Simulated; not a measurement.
**C₃H₁₃AlSi: molecular dynamics (part 4 of 5)**

C₃H₁₃AlSi; RKS PBE-D4/6-31G*. It belongs to a series of runs on one base structure; here: dynamics from the highest image of the converged band.

Geometry of the input (Å):
```
Al 0.1356  0.0308  -0.1042
H  -0.0984  -0.2806  1.5921
C  2.0303  -0.2812  -0.5562
H  2.2306  -1.3559  -0.7120
H  2.3192  0.2484  -1.4803
H  2.6956  0.0673  0.2524
C  -1.5853  -0.2421  -1.0523
H  -1.6862  -1.3229  -1.2725
H  -2.4096  -0.0041  -0.3540
C  -1.7349  0.5715  -2.3531
H  -2.6906  0.3546  -2.8657
H  -1.7072  1.6584  -2.1606
H  -0.9260  0.3513  -3.0730
Si 0.0191  2.5681  0.6289
H  1.0855  3.1507  1.5137
H  0.2623  3.1145  -0.7571
H  -1.3111  3.1051  1.0786
H  -0.0607  0.8363  1.4066
```

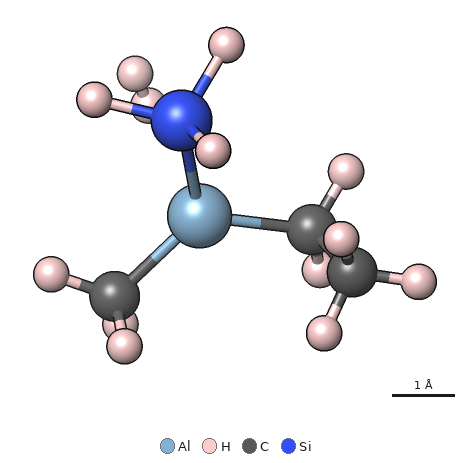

The geometry at step 98 of the log (ball-and-stick view, seen at a tilt).

Trajectory as extended XYZ, continued:
```
18
Properties=species:S:1:pos:R:3:forces:R:3 step=65 time_fs=32.5 energy=-17782.95471 temperature=365.7
Al    0.1500    0.2418   -0.1269   -0.2930  -0.7492  -0.7484
H    -0.1771   -0.8993    2.2034   -0.0021  -0.1124  -0.0402
C     1.9604   -0.4446   -0.5793   -0.0307   0.5822   0.0576
H     2.2757   -1.4748   -0.8007   -0.3556  -0.1369   0.1827
H     2.1033    0.1194   -1.5269    0.1231   0.0124  -0.0870
H     2.6853    0.0089    0.1188    0.1380  -0.0962   0.0203
C    -1.5658   -0.3212   -1.0459    1.0077   0.1869   0.0416
H    -1.5963   -1.3950   -1.2750   -0.0308  -0.1714  -0.0978
H    -2.4119   -0.1012   -0.3917   -0.4036   0.0802   0.1687
C    -1.6601    0.5419   -2.3382   -0.4669  -0.1492   0.4273
H    -2.6404    0.3592   -2.8213    0.1250   0.0580  -0.1757
H    -1.6403    1.6171   -2.0759    0.0998  -0.0039  -0.1817
H    -0.8679    0.3345   -3.0817   -0.0205   0.0074   0.1244
Si    0.0034    2.5479    0.5900   -0.3432   1.0042   0.2033
H     1.0807    3.0937    1.4529    0.4227  -0.0322   0.3234
H     0.0140    3.5814   -0.5196    0.0131  -0.2728  -0.1925
H    -1.2457    2.9862    1.3366    0.0178  -0.3094  -0.0473
H    -0.1170   -0.1499    2.2618   -0.0009   0.1023   0.0214
18
Properties=species:S:1:pos:R:3:forces:R:3 step=70 time_fs=35.0 energy=-17782.93908 temperature=358.3
Al    0.1504    0.2634   -0.1370   -0.2873  -0.9935  -0.7862
H    -0.1868   -1.0237    2.2753   -0.0049  -0.1217  -0.0532
C     1.9461   -0.4606   -0.5787    0.2059   1.0012   0.1626
H     2.2678   -1.4866   -0.7920   -0.3433  -0.2266   0.1382
H     2.1033    0.1151   -1.5221    0.0741  -0.1085  -0.0597
H     2.6771    0.0086    0.1157   -0.0081  -0.2459  -0.0654
C    -1.5576   -0.3267   -1.0456    0.3341   0.1179   0.7352
H    -1.5748   -1.4090   -1.2758   -0.0406   0.1061  -0.0398
H    -2.4170   -0.1179   -0.3512    0.3007  -0.0873  -0.5120
C    -1.6533    0.5359   -2.3284   -0.6469   0.0814   0.4172
H    -2.6232    0.3534   -2.8253   -0.0032   0.0620  -0.1710
H    -1.6240    1.6199   -2.0937    0.0290  -0.0933  -0.0562
H    -0.8689    0.3344   -3.0660    0.2715  -0.1394  -0.0971
Si    0.0029    2.5528    0.5852   -0.6834   0.9620   0.0934
H     1.0803    3.0396    1.4525    0.6502   0.1353   0.4962
H     0.0019    3.6092   -0.5118   -0.0033  -0.3228  -0.0607
H    -1.2514    2.9311    1.3729    0.1523  -0.2664  -0.1637
H    -0.1269   -0.2814    2.3766    0.0032   0.1395   0.0220
18
Properties=species:S:1:pos:R:3:forces:R:3 step=74 time_fs=37.0 energy=-17782.95736 temperature=367.1
Al    0.1503    0.2791   -0.1464   -0.2491  -1.1030  -0.7741
H    -0.1947   -1.1279    2.3307    0.0237   0.2477   0.0062
C     1.9353   -0.4700   -0.5776    0.2924   0.9862   0.0904
H     2.2466   -1.5052   -0.7790   -0.3686  -0.0959   0.1197
H     2.1066    0.1074   -1.5210    0.0447  -0.2042  -0.0372
H     2.6710   -0.0014    0.1109    0.0063  -0.2578  -0.0069
C    -1.5496   -0.3306   -1.0429    0.1216  -0.0041   0.8723
H    -1.5593   -1.4169   -1.2784   -0.0286   0.2562  -0.0016
H    -2.4115   -0.1342   -0.3377    0.4108  -0.0992  -0.6390
C    -1.6501    0.5313   -2.3191   -0.4474   0.0783   0.0685
H    -2.6091    0.3514   -2.8358   -0.0687   0.0436  -0.1165
H    -1.6095    1.6186   -2.1107   -0.0257  -0.0499   0.0749
H    -0.8597    0.3291   -3.0563    0.2059  -0.1649  -0.0230
Si    0.0015    2.5582    0.5816   -0.3773   0.9354   0.3578
H     1.1062    3.0011    1.4722    0.3427   0.0762   0.2425
H    -0.0079    3.6180   -0.5088   -0.0084  -0.2625  -0.0113
H    -1.2500    2.8755    1.3954    0.1500  -0.1648  -0.1789
H    -0.1348   -0.3813    2.4692   -0.0244  -0.2174  -0.0438
18
Properties=species:S:1:pos:R:3:forces:R:3 step=79 time_fs=39.5 energy=-17782.98655 temperature=381.1
Al    0.1496    0.2965   -0.1596   -0.1611  -1.1158  -0.7126
H    -0.2034   -1.2467    2.4001    0.0095   0.0835  -0.0188
C     1.9231   -0.4775   -0.5758    0.2274   0.6576  -0.0329
H     2.2001   -1.5324   -0.7563   -0.3852   0.1211   0.0940
H     2.1133    0.0868   -1.5219    0.0453  -0.2353  -0.0862
H     2.6647   -0.0272    0.1056    0.1489  -0.1545   0.1629
C    -1.5388   -0.3355   -1.0358    0.4272  -0.0058   0.3965
H    -1.5411   -1.4142   -1.2820    0.0171   0.0970  -0.0222
H    -2.3864   -0.1589   -0.3518   -0.1849   0.0505  -0.1170
C    -1.6480    0.5258   -2.3074   -0.0068  -0.0534  -0.5399
H    -2.5947    0.3511   -2.8545   -0.0309   0.0119   0.0292
H    -1.5928    1.6147   -2.1275   -0.0712   0.0341   0.1997
H    -0.8391    0.3141   -3.0439   -0.1069  -0.0882   0.2218
Si   -0.0008    2.5668    0.5778    0.3336   0.7365   0.8324
H     1.1541    2.9567    1.5075   -0.2594  -0.0285  -0.2457
H    -0.0206    3.6158   -0.5059   -0.0152  -0.0691  -0.0378
H    -1.2410    2.7979    1.4143    0.0217   0.0068  -0.1037
H    -0.1457   -0.5160    2.5828   -0.0089  -0.0484  -0.0196
18
Properties=species:S:1:pos:R:3:forces:R:3 step=84 time_fs=42.0 energy=-17782.96907 temperature=372.8
Al    0.1486    0.3114   -0.1744   -0.0483  -0.9890  -0.5858
H    -0.2116   -1.3613    2.4680   -0.0127  -0.1953  -0.1001
C     1.9120   -0.4815   -0.5742    0.1657   0.4456   0.0264
H     2.1310   -1.5536   -0.7281   -0.3134   0.1230   0.0419
H     2.1228    0.0526   -1.5281    0.0840  -0.1856  -0.1501
H     2.6665   -0.0624    0.1091    0.1612  -0.0900   0.1740
C    -1.5259   -0.3403   -1.0268    0.5859   0.1293  -0.1154
H    -1.5220   -1.4065   -1.2871    0.0617  -0.2007  -0.0596
H    -2.3723   -0.1808   -0.3726   -0.7092   0.1531   0.4054
C    -1.6459    0.5201   -2.2982    0.2246  -0.0428  -0.7536
H    -2.5822    0.3515   -2.8715    0.0157  -0.0281   0.1715
H    -1.5803    1.6123   -2.1329   -0.0928  -0.0053   0.2290
H    -0.8235    0.2939   -3.0197   -0.1830  -0.0105   0.1900
Si   -0.0024    2.5770    0.5758    0.7906   0.3559   1.0637
H     1.1879    2.9112    1.5293   -0.5875  -0.0022  -0.5064
H    -0.0342    3.6095   -0.5054   -0.0292   0.1460  -0.0879
H    -1.2308    2.7206    1.4272   -0.1277   0.1670  -0.0055
H    -0.1572   -0.6527    2.6957    0.0144   0.2295   0.0627
18
Properties=species:S:1:pos:R:3:forces:R:3 step=88 time_fs=44.0 energy=-17782.98503 temperature=380.4
Al    0.1477    0.3218   -0.1872    0.0487  -0.7991  -0.4411
H    -0.2186   -1.4592    2.5187    0.0125   0.1400   0.0182
C     1.9038   -0.4831   -0.5728    0.2379   0.4205   0.1418
H     2.0621   -1.5653   -0.7035   -0.2180   0.0172   0.0044
H     2.1340    0.0170   -1.5391    0.1120  -0.1517  -0.1112
H     2.6746   -0.0948    0.1191    0.0133  -0.1067   0.0146
C    -1.5137   -0.3438   -1.0198   -0.1263   0.1449   0.0107
H    -1.5042   -1.4075   -1.2933    0.0642  -0.1963  -0.0145
H    -2.3878   -0.1925   -0.3751   -0.2574   0.0480   0.1751
C    -1.6436    0.5154   -2.2935    0.2220   0.0712  -0.5350
H    -2.5718    0.3507   -2.8783   -0.0316  -0.0680   0.2042
H    -1.5742    1.6101   -2.1275   -0.0930  -0.0856   0.1896
H    -0.8182    0.2769   -2.9925    0.0049   0.0146  -0.0733
Si   -0.0026    2.5856    0.5758    0.7480   0.0598   0.9709
H     1.1912    2.8748    1.5262   -0.5292   0.1085  -0.4542
H    -0.0463    3.6100   -0.5085   -0.0407   0.2285  -0.0587
H    -1.2275    2.6654    1.4368   -0.1573   0.2614   0.0140
H    -0.1659   -0.7545    2.7879   -0.0099  -0.1074  -0.0555
18
Properties=species:S:1:pos:R:3:forces:R:3 step=93 time_fs=46.5 energy=-17782.98100 temperature=378.4
Al    0.1467    0.3331   -0.2041    0.1700  -0.4911  -0.2483
H    -0.2266   -1.5742    2.5833    0.0163   0.2022   0.0618
C     1.8947   -0.4832   -0.5705    0.3257   0.2250   0.1005
H     1.9646   -1.5789   -0.6726   -0.1021   0.0261  -0.0050
H     2.1538   -0.0357   -1.5579    0.1076  -0.1425   0.0554
H     2.6848   -0.1410    0.1317   -0.1313  -0.1008  -0.1520
C    -1.4994   -0.3477   -1.0109   -1.1724  -0.1124   0.2027
H    -1.4788   -1.4174   -1.3012    0.0312   0.0879   0.1203
H    -2.4169   -0.2053   -0.3711    0.5486  -0.1104  -0.2678
C    -1.6396    0.5099   -2.2899    0.2391   0.0987  -0.1364
H    -2.5611    0.3458   -2.8763   -0.1402  -0.1099   0.1476
H    -1.5714    1.6030   -2.1110   -0.0696  -0.0905   0.0969
H    -0.8105    0.2566   -2.9637    0.1937   0.0653  -0.3547
Si   -0.0015    2.5966    0.5775    0.1561  -0.2023   0.5053
H     1.1695    2.8361    1.5000   -0.0591   0.3073  -0.0712
H    -0.0637    3.6223   -0.5146   -0.0435   0.1788   0.0930
H    -1.2311    2.6108    1.4492   -0.0571   0.3418  -0.0511
H    -0.1773   -0.8873    2.9001   -0.0131  -0.1732  -0.0971
18
Properties=species:S:1:pos:R:3:forces:R:3 step=98 time_fs=49.0 energy=-17782.94915 temperature=363.1
Al    0.1461    0.3434   -0.2216    0.2767  -0.1732  -0.0881
H    -0.2339   -1.6798    2.6500   -0.0114  -0.1884  -0.1305
C     1.8871   -0.4824   -0.5677    0.1851  -0.2535  -0.1519
H     1.8611   -1.5899   -0.6418    0.0288   0.2073   0.0079
H     2.1799   -0.0968   -1.5736    0.0730  -0.1122   0.1816
H     2.6884   -0.1928    0.1364   -0.0473  -0.0114  -0.0815
C    -1.4906   -0.3521   -1.0012   -1.2557  -0.3512  -0.1115
H    -1.4515   -1.4229   -1.3023    0.0008   0.1930   0.1837
H    -2.4176   -0.2238   -0.3802    0.5029  -0.0986  -0.1516
C    -1.6344    0.5047   -2.2870    0.4440  -0.1355  -0.0406
H    -2.5582    0.3346   -2.8654   -0.1269  -0.1047   0.0909
H    -1.5728    1.5911   -2.0887   -0.0372   0.0280  -0.0081
H    -0.7934    0.2407   -2.9540   -0.0229   0.2078  -0.2682
Si   -0.0001    2.6072    0.5803   -0.6246  -0.3478  -0.0875
H     1.1451    2.8155    1.4702    0.5503   0.4755   0.4208
H    -0.0835    3.6450   -0.5151   -0.0299   0.0604   0.2613
H    -1.2380    2.5764    1.4584    0.0794   0.3912  -0.1249
H    -0.1893   -1.0277    3.0079    0.0148   0.2133   0.0983
18
Properties=species:S:1:pos:R:3:forces:R:3 step=102 time_fs=51.0 energy=-17782.93954 temperature=358.5
Al    0.1460    0.3513   -0.2357    0.3426   0.0527   0.0114
H    -0.2400   -1.7696    2.6993    0.0014   0.0020  -0.0230
C     1.8817   -0.4825   -0.5660   -0.0161  -0.5673  -0.2977
H     1.7792   -1.5907   -0.6170    0.1452   0.2528   0.0090
H     2.2041   -0.1505   -1.5790    0.0507  -0.0505   0.1537
H     2.6890   -0.2350    0.1366    0.0731   0.0625   0.0610
C    -1.4880   -0.3567   -0.9938   -0.5931  -0.3368  -0.6104
H    -1.4295   -1.4200   -1.2957   -0.0056  -0.0017   0.1284
H    -2.3976   -0.2427   -0.3936   -0.1576   0.0147   0.2986
C    -1.6287    0.5002   -2.2850    0.4938  -0.3152  -0.0823
H    -2.5611    0.3213   -2.8525   -0.0006  -0.0560   0.0832
H    -1.5756    1.5823   -2.0710   -0.0248   0.0894  -0.0881
H    -0.7800    0.2364   -2.9581   -0.2649   0.2960  -0.0898
Si    0.0002    2.6151    0.5825   -0.7908  -0.3719  -0.2381
H     1.1464    2.8188    1.4622    0.6351   0.4943   0.5019
H    -0.1008    3.6662   -0.5049   -0.0141   0.0089   0.3120
H    -1.2406    2.5656    1.4608    0.1237   0.4057  -0.1226
H    -0.1985   -1.1337    3.0970    0.0020   0.0203  -0.0073
18
Properties=species:S:1:pos:R:3:forces:R:3 step=107 time_fs=53.5 energy=-17782.95201 temperature=364.5
Al    0.1466    0.3613   -0.2533    0.3995   0.2850   0.1172
H    -0.2475   -1.8804    2.7608    0.0155   0.2370   0.1515
C     1.8749   -0.4851   -0.5651   -0.0466  -0.6191  -0.2214
H     1.6849   -1.5794   -0.5854    0.2516   0.0553  -0.0036
H     2.2370   -0.2201   -1.5782    0.0274   0.0302   0.0235
H     2.6931   -0.2845    0.1400    0.0150   0.0864   0.0975
C    -1.4871   -0.3640   -0.9873    0.0384  -0.1706  -0.8683
H    -1.4022   -1.4179   -1.2810   -0.0186  -0.2934   0.0192
H    -2.3828   -0.2652   -0.3936   -0.6206   0.1090   0.5492
C    -1.6195    0.4932   -2.2827    0.1782  -0.2644   0.0425
H    -2.5643    0.3019   -2.8320    0.1296   0.0216   0.0494
H    -1.5805    1.5755   -2.0538   -0.0320   0.0240  -0.1632
H    -0.7769    0.2465   -2.9681   -0.2477   0.2356  -0.0324
Si   -0.0008    2.6243    0.5849   -0.2304  -0.2971   0.1043
H     1.1785    2.8487    1.4765    0.0877   0.3521   0.1073
H    -0.1230    3.6936   -0.4760    0.0024   0.0422   0.2304
H    -1.2378    2.5737    1.4577    0.0626   0.3838  -0.0240
H    -0.2099   -1.2664    3.2067   -0.0122  -0.2176  -0.1791
18
Properties=species:S:1:pos:R:3:forces:R:3 step=112 time_fs=56.0 energy=-17782.95771 temperature=367.2
Al    0.1481    0.3720   -0.2706    0.4220   0.4384   0.2019
H    -0.2543   -1.9804    2.8288   -0.0057  -0.1126  -0.1117
C     1.8679   -0.4908   -0.5653    0.1761  -0.5054  -0.0764
H     1.6054   -1.5650   -0.5542    0.3009  -0.1884  -0.0220
H     2.2713   -0.2881   -1.5756   -0.0398   0.0592  -0.0156
H     2.6972   -0.3289    0.1484   -0.2095   0.0841  -0.0040
C    -1.4865   -0.3723   -0.9849   -0.3523  -0.2085  -0.3326
H    -1.3765   -1.4311   -1.2647   -0.0886  -0.1746   0.0074
H    -2.3985   -0.2820   -0.3654    0.1172   0.0599  -0.0505
C    -1.6095    0.4849   -2.2801   -0.3239  -0.0359   0.3208
H    -2.5607    0.2836   -2.8091    0.0762   0.0611  -0.0721
H    -1.5874    1.5701   -2.0459   -0.0444  -0.0644  -0.1619
H    -0.7870    0.2699   -2.9809    0.0651   0.0329  -0.1430
Si   -0.0023    2.6328    0.5876    0.4455  -0.1602   0.5203
H     1.2158    2.8993    1.4971   -0.5034   0.1430  -0.3179
H    -0.1451    3.7237   -0.4339    0.0153   0.1273   0.0513
H    -1.2315    2.6046    1.4534   -0.0593   0.3149   0.1189
H    -0.2219   -1.4088    3.3083    0.0087   0.1292   0.0870
18
Properties=species:S:1:pos:R:3:forces:R:3 step=116 time_fs=58.0 energy=-17782.93108 temperature=354.4
Al    0.1499    0.3811   -0.2842    0.4009   0.4756   0.2366
H    -0.2598   -2.0630    2.8800   -0.0046  -0.0990  -0.1084
C     1.8630   -0.4972   -0.5658    0.2629  -0.5604  -0.1048
H     1.5546   -1.5604   -0.5301    0.3384  -0.1991  -0.0449
H     2.2972   -0.3401   -1.5738   -0.1261   0.0580   0.0449
H     2.6924   -0.3607    0.1556   -0.2683   0.1169  -0.0094
C    -1.4872   -0.3796   -0.9843   -0.5021  -0.3987   0.0470
H    -1.3594   -1.4493   -1.2512   -0.1613   0.1186   0.0340
H    -2.4091   -0.2926   -0.3426    0.5894   0.0321  -0.4691
C    -1.6025    0.4780   -2.2770   -0.5332   0.0449   0.3443
H    -2.5544    0.2714   -2.7935   -0.0405   0.0579  -0.1883
H    -1.5947    1.5635   -2.0465   -0.0452  -0.0374  -0.0916
H    -0.7936    0.2907   -2.9966    0.1890  -0.1052  -0.1088
Si   -0.0029    2.6394    0.5904    0.6424   0.0002   0.6584
H     1.2263    2.9466    1.5017   -0.6740   0.0073  -0.4372
H    -0.1621    3.7529   -0.3973    0.0289   0.1443  -0.0742
H    -1.2285    2.6430    1.4546   -0.1040   0.2302   0.1857
H    -0.2312   -1.5193    3.3917    0.0074   0.1138   0.0857
18
Properties=species:S:1:pos:R:3:forces:R:3 step=121 time_fs=60.5 energy=-17782.93528 temperature=356.3
Al    0.1531    0.3936   -0.3007    0.3268   0.4084   0.2322
H    -0.2668   -2.1692    2.9407    0.0099   0.1986   0.2015
C     1.8578   -0.5078   -0.5669    0.1017  -0.7758  -0.2129
H     1.5096   -1.5644   -0.5025    0.3756  -0.0517  -0.0824
H     2.3226   -0.4018   -1.5691   -0.1857   0.0760   0.0782
H     2.6732   -0.3938    0.1649   -0.1130   0.1945   0.1234
C    -1.4899   -0.3906   -0.9834    0.0974  -0.4194   0.0043
H    -1.3468   -1.4655   -1.2329   -0.1836   0.2366  -0.0108
H    -2.3936   -0.3037   -0.3376    0.2775   0.0844  -0.3406
C    -1.5961    0.4696   -2.2718   -0.5293  -0.0230  -0.0423
H    -2.5487    0.2592   -2.7842   -0.0713   0.0479  -0.2400
H    -1.6062    1.5538   -2.0516   -0.0309   0.0613   0.0311
H    -0.7932    0.3111   -3.0202    0.0247  -0.1813   0.2005
Si   -0.0025    2.6477    0.5952    0.3228   0.2756   0.5444
H     1.2050    3.0060    1.4851   -0.4466  -0.0669  -0.2729
H    -0.1818    3.7965   -0.3556    0.0541   0.0268  -0.1394
H    -1.2297    2.7028    1.4656   -0.0227   0.0935   0.1479
H    -0.2426   -1.6537    3.4980   -0.0074  -0.1856  -0.2219
18
Properties=species:S:1:pos:R:3:forces:R:3 step=126 time_fs=63.0 energy=-17782.92037 temperature=349.1
Al    0.1569    0.4069   -0.3166    0.2323   0.2537   0.2080
H    -0.2734   -2.2666    3.0103   -0.0001  -0.0164  -0.0319
C     1.8532   -0.5223   -0.5690   -0.0796  -0.8273  -0.1171
H     1.4865   -1.5721   -0.4798    0.3199  -0.0212  -0.0982
H     2.3375   -0.4589   -1.5605   -0.1212   0.1277  -0.0215
H     2.6472   -0.4154    0.1812    0.0318   0.2557   0.1733
C    -1.4920   -0.4035   -0.9827    1.0398  -0.0340  -0.3881
H    -1.3447   -1.4699   -1.2156   -0.1134  -0.0638  -0.1397
H    -2.3647   -0.3095   -0.3505   -0.5857   0.1834   0.2517
C    -1.5924    0.4611   -2.2667   -0.6201  -0.0442  -0.4349
H    -2.5465    0.2500   -2.7885    0.0557   0.0498  -0.1599
H    -1.6195    1.5471   -2.0550   -0.0021   0.0440   0.1096
H    -0.7910    0.3208   -3.0324   -0.0940  -0.2086   0.4124
Si   -0.0015    2.6566    0.6012   -0.4425   0.5265   0.1832
H     1.1588    3.0622    1.4535    0.1665  -0.0067   0.1569
H    -0.1982    3.8412   -0.3220    0.0775  -0.1828  -0.1426
H    -1.2319    2.7682    1.4851    0.1328  -0.0636   0.0250
H    -0.2542   -1.7962    3.5942    0.0024   0.0277   0.0137
18
Properties=species:S:1:pos:R:3:forces:R:3 step=130 time_fs=65.0 energy=-17782.89105 temperature=335.1
Al    0.1604    0.4180   -0.3291    0.1726   0.0960   0.2030
H    -0.2786   -2.3441    3.0657   -0.0041  -0.1297  -0.1914
C     1.8493   -0.5369   -0.5712   -0.0408  -0.6565   0.1230
H     1.4818   -1.5795   -0.4658    0.2030  -0.1348  -0.0785
H     2.3440   -0.4992   -1.5541   -0.0259   0.1746  -0.1005
H     2.6270   -0.4219    0.2011   -0.0053   0.2586   0.0208
C    -1.4903   -0.4140   -0.9834    1.0166   0.3506  -0.2903
H    -1.3482   -1.4749   -1.2073   -0.0619  -0.2826  -0.2048
H    -2.3621   -0.3068   -0.3531   -0.5962   0.1623   0.2878
C    -1.5917    0.4541   -2.2641   -0.8019   0.0340  -0.4592
H    -2.5428    0.2446   -2.7991    0.1176   0.0361  -0.0811
H    -1.6304    1.5436   -2.0534    0.0275  -0.0604   0.1192
H    -0.7925    0.3197   -3.0256    0.0372  -0.2129   0.3056
Si   -0.0013    2.6645    0.6062   -0.9520   0.6556  -0.0729
H     1.1270    3.1066    1.4336    0.6181   0.0646   0.4581
H    -0.2081    3.8698   -0.3013    0.0837  -0.3143  -0.1591
H    -1.2286    2.8182    1.5021    0.2057  -0.1811  -0.0549
H    -0.2635   -1.9102    3.6706    0.0061   0.1399   0.1750
```

Timing: the PBE-D4/6-31G* dynamics run behind this (18 atoms in its input) took 5.5 min (wall time) on 4 threads of Arm Neoverse V1, with a peak memory of 0.17 GiB. Launch command: `dft run input.yaml --threads 4 --pin off --max-ram 5120MiB --backend cpu --events-out ev --progress --plain --runs-dir out`. The host was shared, so the time is rough. The program was a development build.
